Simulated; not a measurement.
# Run report: Ta, geometry relaxation

The run: geometry relaxation of Ta (Im-3m, 1 atom in the cell). Method and program: DFT, LDA, PAW with the program's default frozen-core files, scalar-relativistic, no spin polarisation.

The structure was built on a prototype by a generator; it need not be a known phase. It belongs to a series of runs on one base structure; here: bcc relaxed, PAW files. Figures and captions count atoms from 1; the log counts them from 0 in places.

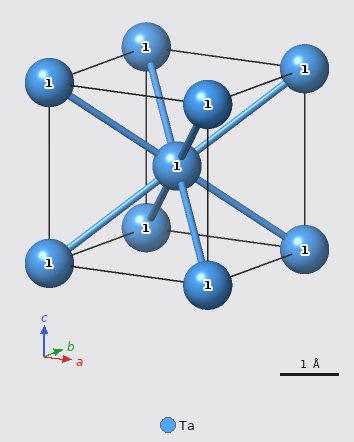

The starting structure (ball-and-stick view of the cell 2 times as large as that of the calculation, set on its symmetry axes, seen at an oblique angle; atoms are numbered from 1 in the order of the input). Near neighbours in the crystal (not all of them lie inside the picture): Ta has 8 Ta at 2.82 Å.

Input file
```yaml
crystal:
  lattice:
    - [-1.627676064, 1.627676064, 1.627676064]
    - [1.627676064, -1.627676064, 1.627676064]
    - [1.627676064, 1.627676064, -1.627676064]
  atoms:
    - { symbol: Ta, position: [0.0, 0.0, 0.0] }
kpoints:
  mp_grid: { grid: [18, 18, 18] }
scf:
  occupations: { method: fermi_dirac, width: 0.05 }
hamiltonian:
  xc: lda
  pseudopotentials: { kind: paw }
output:
  forces: true
  stress: true
relax:
  f_tol: 0.005
  max_steps: 40
  cell: {}
```

Machine: 1 thread of Arm Neoverse V1, 24 GiB of memory available, shared host.

Launched with:
```bash
dft run input.yaml --threads 1 --pin off --max-ram 3072MiB --backend cpu --events-out ev --progress --plain --runs-dir out
```

Output
```
Engine: dft, aarch64-unknown-linux-gnu
Pseudopotentials: kind: paw
Pseudopotential: Ta, paw, valence charge 13, recommended cutoff 420 eV (normal), Ta.paw
Functional definition: SPW92
  exchange = slater_x
  correlation = pw_c
Crystal: 1 atoms, lattice volume = 17.249 Å³
Basis set: ecut = 420 eV, 321 PW (Γ)
Bands: 11, of which v1, the nominal top of the filled ones, is band 7 counted from 1 (6 counted from 0)
Symmetry: 48 space group operations
Space group: Im-3m (ITA 229), of the structure as read, at distance tolerance 2.6e-5 Å
k-points: 195 of 5832
Non-local potential: Ta, projectors of the file, l = 0: 3, l = 1: 2, l = 2: 2, l = 3: 1
PAW form: soft (Blöchl's): semilocal exchange-correlation on the pseudo side does not see the compensation charge
PAW frozen core: Ta, regenerated for the run's functional, and the local potential with it (the file was generated under x = pbe(κ = 0.804, μ = 0.2195149727645171), c = pbe(β = 0.06672455060314922))
PAW one-centre angular grid: Ta, 590 points (default); XC on 64 Gauss nodes
Initial density: superposition of atomic densities (neutral atoms: chi_scale 0, normalization atom), corrected by the library's trained network
Initial wavefunctions: pseudopotential atomic-orbital guess
Functional: x = slater, c = lda
SCF iter   1: F=—  HF=-9682.618665 eV  |F-HF|=—  |Δ(HF+E_count)|=         —  Δρ=5.06e-3  dr2=3.24e-3  ethr=1.77e-3  ⟨swp⟩=5.9  Hψ=12535  notcnv=0
preconditioner: auto → none  [metal: Δε(μ)=0.002 eV  Ē_g=8.631 eV  σ=0.050 eV  W_gap=0.01  n_scr=0 (ndim 8)  ℏωp=20.0 eV  f_vac=0.000  D(μ)=1.17/eV (n_scr^D=12)]
SCF iter   2: F=—  HF=-9682.617472 eV  |F-HF|=—  |Δ(HF+E_count)|=   1.19e-3  Δρ=2.10e-3  dr2=3.34e-4  ethr=2.49e-5  ⟨swp⟩=1.5  Hψ=3948  notcnv=0
SCF iter   3: F=—  HF=-9682.617452 eV  |F-HF|=—  |Δ(HF+E_count)|=   1.94e-5  Δρ=4.77e-4  dr2=1.23e-5  ethr=2.57e-6  ⟨swp⟩=1.2  Hψ=2183  notcnv=0
SCF iter   4: F=—  HF=-9682.617452 eV  |F-HF|=—  |Δ(HF+E_count)|=   6.64e-8  Δρ=2.17e-5  dr2=3.51e-8  ethr=9.49e-8  ⟨swp⟩=1.2  Hψ=2198  notcnv=0
iter 5 did not close the SCF: its close was put off for the readings that it lacked (scf_convergence_deferred on its scf_iter line)
SCF iter   5: F=-9682.617452 eV  HF=-9682.617452 eV  |F-HF|=5.28e-9  |Δ(HF+E_count)|=   1.10e-8  Δρ=5.45e-6  dr2=5.87e-9  ethr=2.70e-10  ⟨swp⟩=2.4  Hψ=3507  notcnv=0
SCF iter   6: F=-9682.617452 eV  HF=-9682.617452 eV  |F-HF|=2.00e-10  |Δ(HF+E_count)|=   2.95e-9  Δρ=1.10e-6  dr2=2.27e-10  ethr=4.51e-11  ⟨swp⟩=1.9  Hψ=7039  notcnv=0
SCF 1 converged in 6 iterations: F = -9682.617452 eV  dr2 = 2.27e-10
  greatest PAW one-centre occupation: 1.000 electrons in one spin orbital (limit 2), on the Ta atom at site 0 (counted from 0), in its partial waves of l = 0
relax step   1: F+E_penalty+E_count = -9682.61745222 eV  Δ(F+E_penalty+E_count) = +0.000e0 eV  max|allowed force component| = 0.000e0 eV/Å  Δτ_max = 0.0000 Å  P = -0.524 GPa  Ω = 17.249 Å³  (6 SCF iters, dr2 threshold 1.00e-7 eV, accepted)
Crystal: 1 atoms, lattice volume = 17.099 Å³
Initial density: handed on by an earlier stage of this run
Initial wavefunctions: those handed on with the density
iter 1 solved again at ethr=1.17e-7 eV; its pass at ethr=3.10e-3 eV (dr2=1.52e-5 eV) is discarded
SCF iter   1: F=—  HF=-9682.617067 eV  |F-HF|=—  |Δ(HF+E_count)|=         —  Δρ=2.12e-4  dr2=4.74e-6  ethr=1.17e-7  ⟨swp⟩=2.9  Hψ=15082  notcnv=0
preconditioner: auto → none  [metal: Δε(μ)=0.004 eV  Ē_g=8.722 eV  σ=0.050 eV  W_gap=0.02  n_scr=0 (ndim 8)  ℏωp=20.1 eV  f_vac=0.000  D(μ)=1.16/eV (n_scr^D=12)]
SCF iter   2: F=—  HF=-9682.617071 eV  |F-HF|=—  |Δ(HF+E_count)|=   4.03e-6  Δρ=7.97e-5  dr2=3.25e-7  ethr=3.65e-8  ⟨swp⟩=2.6  Hψ=3047  notcnv=0
SCF iter   3: F=-9682.617073 eV  HF=-9682.617073 eV  |F-HF|=8.18e-8  |Δ(HF+E_count)|=   1.90e-6  Δρ=1.42e-5  dr2=7.43e-9  ethr=7.69e-10  ⟨swp⟩=4.5  Hψ=6134  notcnv=0
SCF 2 converged in 3 iterations: F = -9682.617073 eV  dr2 = 7.43e-9
relax step   2: F+E_penalty+E_count = -9682.61707344 eV  Δ(F+E_penalty+E_count) = +3.788e-4 eV  max|allowed force component| = 0.000e0 eV/Å  Δτ_max = 0.0000 Å  P = +1.435 GPa  Ω = 17.099 Å³  energy of the carried Pulay correction = +4.135e-5 eV  (3 SCF iters, dr2 threshold 1.00e-7 eV, rejected (line search))
Crystal: 1 atoms, lattice volume = 17.209 Å³
iter 1 solved again at ethr=6.28e-8 eV; its pass at ethr=3.10e-3 eV (dr2=8.16e-6 eV) is discarded
SCF iter   1: F=—  HF=-9682.617528 eV  |F-HF|=—  |Δ(HF+E_count)|=         —  Δρ=1.45e-4  dr2=2.42e-6  ethr=6.28e-8  ⟨swp⟩=2.9  Hψ=15086  notcnv=0
preconditioner: auto → none  [metal: Δε(μ)=0.010 eV  Ē_g=8.664 eV  σ=0.050 eV  W_gap=0.05  n_scr=0 (ndim 8)  ℏωp=20.0 eV  f_vac=0.000  D(μ)=1.15/eV (n_scr^D=12)]
SCF iter   2: F=—  HF=-9682.617530 eV  |F-HF|=—  |Δ(HF+E_count)|=   1.41e-6  Δρ=5.18e-5  dr2=1.48e-7  ethr=1.86e-8  ⟨swp⟩=2.7  Hψ=3088  notcnv=0
SCF iter   3: F=—  HF=-9682.617530 eV  |F-HF|=—  |Δ(HF+E_count)|=   6.86e-7  Δρ=1.01e-5  dr2=3.61e-9  ethr=1.14e-9  ⟨swp⟩=2.0  Hψ=2640  notcnv=0
SCF iter   4: F=-9682.617530 eV  HF=-9682.617530 eV  |F-HF|=3.64e-12  |Δ(HF+E_count)|=   4.22e-8  Δρ=3.36e-7  dr2=3.56e-12  ethr=1.00e-12  ⟨swp⟩=5.0  Hψ=10160  notcnv=0
SCF 3 converged in 4 iterations: F = -9682.617530 eV  dr2 = 3.56e-12
relax step   3: F+E_penalty+E_count = -9682.61753028 eV  Δ(F+E_penalty+E_count) = -7.805e-5 eV  max|allowed force component| = 0.000e0 eV/Å  Δτ_max = 0.0000 Å  P = -0.006 GPa  Ω = 17.209 Å³  energy of the carried Pulay correction = +1.109e-5 eV  (4 SCF iters, accepted)
Initial wavefunctions: pseudopotential atomic-orbital guess (no wavefunctions were taken with the density)
iter 1 solved again at ethr=4.15e-8 eV; its pass at ethr=3.10e-3 eV (dr2=5.39e-6 eV) is discarded
SCF iter   1: F=—  HF=-9682.617522 eV  |F-HF|=—  |Δ(HF+E_count)|=         —  Δρ=2.51e-6  dr2=9.18e-11  ethr=4.15e-8  ⟨swp⟩=3.1  Hψ=18416  notcnv=0
eigensolver tolerance schedule: the retry pair's looser diagonalisation over-reported the residual by 58691.91 of it (diagonalisation noise at 3.65 of the residual, at the tolerance the schedule requests for it); recorded, not acted on — ethr = c·dr2/N_el stays at c = 1.0e-1
preconditioner: auto → none  [metal: Δε(μ)=0.010 eV  Ē_g=8.663 eV  σ=0.050 eV  W_gap=0.05  n_scr=0 (ndim 8)  ℏωp=20.0 eV  f_vac=0.000  D(μ)=1.16/eV (n_scr^D=12)]
SCF iter   2: F=—  HF=-9682.617522 eV  |F-HF|=—  |Δ(HF+E_count)|=   1.18e-7  Δρ=1.28e-6  dr2=2.48e-11  ethr=1.00e-12  ⟨swp⟩=2.9  Hψ=3872  notcnv=0
SCF iter   3: F=-9682.617522 eV  HF=-9682.617522 eV  |F-HF|=3.64e-12  |Δ(HF+E_count)|=  1.46e-11  Δρ=1.28e-7  dr2=8.79e-13  ethr=1.00e-12  ⟨swp⟩=5.0  Hψ=7201  notcnv=0
SCF 4 converged in 3 iterations: F = -9682.617522 eV  dr2 = 8.79e-13
relax step   4: F+E_penalty+E_count = -9682.61752169 eV  Δ(F+E_penalty+E_count) = +8.588e-6 eV  max|allowed force component| = 0.000e0 eV/Å  Δτ_max = 0.0000 Å  P = -0.006 GPa  Ω = 17.209 Å³  stress off target by 6.42e-3 GPa  SCF on the basis re-selected at this cell (its energy is not comparable with the rows above)  (3 SCF iters)
```

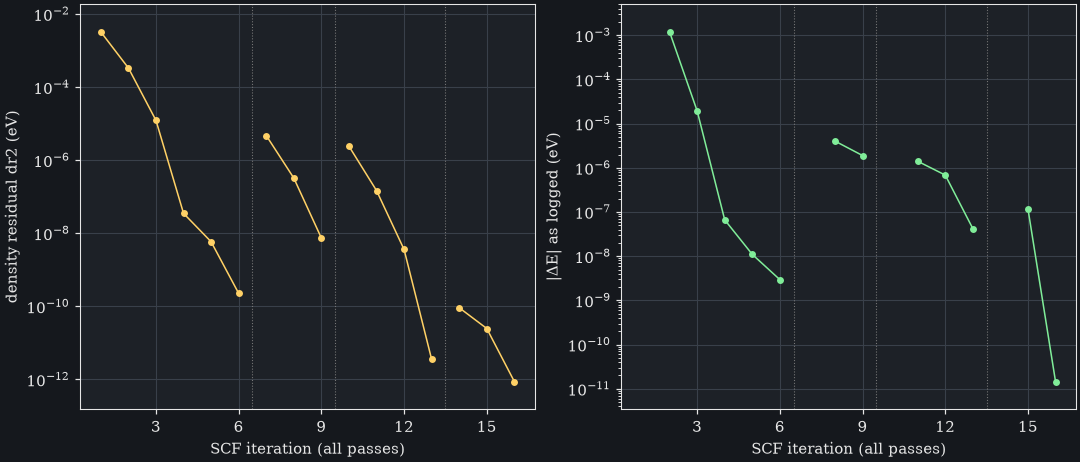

Convergence of the self-consistent field: density residual dr2 and size of the energy change against the SCF iteration. The dotted lines part the SCF passes of the relaxation: geometry steps, rejected trials and re-solves on a re-selected basis. The passes take 6, 3, 4 and 3 iterations.

```
basis re-selected at this cell: Δ(F+E_penalty+E_count) = +8.588e-6 eV, ΔP = -0.001 GPa vs the last step (what re-selecting the basis moved, of the pressure what is left beyond the Pulay correction that the steps carried, after the strain that the cell walked since its last selection, with what the two solves' SCF thresholds leave and, on support functions, any second-order correction that the steps lacked; it is no measure of the basis error at this ecutwfc). This SCF's stress stands 6.42e-3 GPa from its target on what of the cell is left free (relax.cell.stress_tol is 5.00e-2 GPa) and its largest allowed force component is 0.00e0 eV/Å (relax.f_tol is 5.00e-3 eV/Å): within both
SCF converged after 3 iterations
Free energy (F): -9682.617522 eV
Harris-Foulkes:  -9682.617522 eV  (|F-HF|=3.64e-12)
Internal energy: -9682.607913 eV  (E = F + TS)
E sigma→0 (E₀):  -9682.612717 eV
Entropy (-TS):   -0.009608 eV (-9.608 meV/atom)
Fermi energy:    19.275393 eV
--- Per-component energies (eV) ---
  E_band       = -94.517268
  E_kinetic    = 368.020994
  E_local      = -527.758481  (includes V_loc(G=0)·N_el)
  E_nonlocal   = 21.187850
  E_hartree    = 183.657599
  E_xc         = -217.425462
  E_vxc        = -204.827052  (∫ρ·V_xc dr)
  E_paw        = -8149.228868  (= ΣΔE_a)
  E_vpaw       = -118.455903  (= ΣTr[D̂ρ^β])
  E_aug_tail   = 0.000133  (compensation charges beyond the density's cutoff)
  E_ewald      = -1361.320581
  E_core_change = 0.258903  (= ΣΔE_core)
  E_smearing   = -0.009608  (= −TS)
  E_closure    = 0.000000  (closes the sum)
  Σ components = -9682.617522   (vs F -9682.617522, Δ=0.00e0)
--- Forces (eV/Å), atoms counted from 1 ---
  atom   1  Ta     0.00000000     0.00000000     0.00000000
  max |Σ_I F_I| component: 7.19e-33 eV/Å
--- Stress (GPa, compression-positive) ---
       -0.006416      -0.000000       0.000000
       -0.000000      -0.006416      -0.000000
        0.000000      -0.000000      -0.006416
  P = ⅓ Tr σ = -0.0064 GPa (-0.064 kbar)
--- Relaxed structure (3 steps of the walk, 2 accepted, 1 SCFs on fresh bases) ---
  F+E_penalty+E_count = -9682.61752169 eV   max|allowed force component| = 0.000e0 eV/Å   (the final SCF, on the basis selected at the relaxed cell)
  cell:  # Å, volume = 17.2085 Å³
    - [-1.6264024439114302, 1.6264024439114302, 1.6264024439114302]
    - [1.6264024439114302, -1.6264024439114302, 1.6264024439114302]
    - [1.6264024439114302, 1.6264024439114302, -1.6264024439114302]
  atoms:
    - { symbol: Ta, position: [0.0, 0.0, 0.0] }
```

Trajectory as extended XYZ (Å, eV, eV/Å), 4 frames, from step=1 to step=4
```
1
Lattice="-1.6277 1.6277 1.6277 1.6277 -1.6277 1.6277 1.6277 1.6277 -1.6277" Properties=species:S:1:pos:R:3:forces:R:3 step=1 energy=-9682.61745 pressure_GPa=-0.52
Ta    0.0000    0.0000    0.0000    0.0000   0.0000   0.0000
1
Lattice="-1.6229 1.6229 1.6229 1.6229 -1.6229 1.6229 1.6229 1.6229 -1.6229" Properties=species:S:1:pos:R:3:forces:R:3 step=2 energy=-9682.61707 pressure_GPa=1.43 accepted=F
Ta    0.0000    0.0000    0.0000    0.0000   0.0000   0.0000
1
Lattice="-1.6264 1.6264 1.6264 1.6264 -1.6264 1.6264 1.6264 1.6264 -1.6264" Properties=species:S:1:pos:R:3:forces:R:3 step=3 energy=-9682.61753 pressure_GPa=-0.01
Ta    0.0000    0.0000    0.0000    0.0000   0.0000   0.0000
1
Lattice="-1.6264 1.6264 1.6264 1.6264 -1.6264 1.6264 1.6264 1.6264 -1.6264" Properties=species:S:1:pos:R:3:forces:R:3 step=4 energy=-9682.61752 pressure_GPa=-0.01
Ta    0.0000    0.0000    0.0000    0.0000   0.0000   0.0000
```

Summary

- outcome: converged
- space group (tolerance 0.01 Å): Im-3m (229)
- electrons treated: 13
- free energy: −9682.6175 eV
- Fermi energy: 19.275 eV
- pressure: −0.01 GPa
- final volume: 17.21 Å³
- largest force (length of the vector) at the end: under 0.001 eV/Å
- final cell: a = 2.817 Å, b = 2.817 Å, c = 2.817 Å, α = 109.47°, β = 109.47°, γ = 109.47°
- wall time: 6.5 s
- peak memory: 0.31 GiB

Spin–orbit coupling is left out, which matters for Ta.
